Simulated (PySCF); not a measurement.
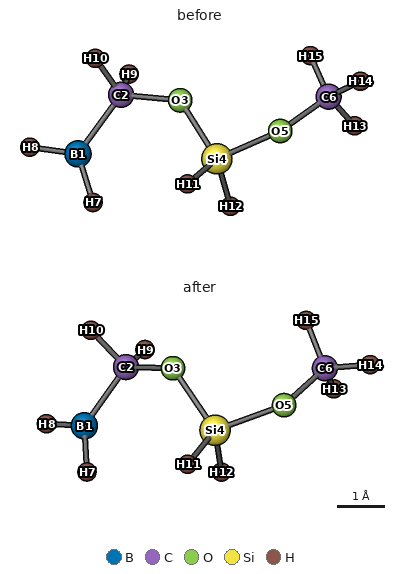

The structure of C$_{2}$H$_{9}$BO$_{2}$Si before (top) and after (bottom) a relaxation, at one scale.

The picture is a ball-and-stick view, seen from a free direction.

The start comes from GFN2-xTB.

Theory: PBE0-D3(BJ)/def2-SVP geometry optimisation, gas phase in PySCF. 

Q: Describe what moved and what it gained.

A: The largest move after the best rigid fit is that of H13, 0.62 Å. Largest moves by element: H 0.62 Å, O 0.46 Å, Si 0.22 Å, B 0.15 Å, C 0.13 Å. Near-neighbour distances that change, for instance: B1–H7 1.165 → 1.210 Å, O3–Si4 1.616 → 1.661 Å, B1–H8 1.168 → 1.209 Å, Si4–O5 1.615 → 1.650 Å. Bond angles that change, for instance: C2–O3–Si4 132.7° → 126.2°, O5–Si4–H11 99.1° → 105.2°, B1–C2–H10 108.5° → 102.9°. Among other motions, groups turn about O3–Si4 by about 30°, C2–O3 by about 30°. After 15 geometry steps the energy has fallen by 4.83 kcal/mol. The largest force component goes from 1.2 to 0.017 eV/Å.

Cost: the PBE0-D3(BJ)/def2-SVP geometry optimisation behind this (15 atoms in its input) took 2.7 min (wall time) on one thread (processor not recorded).
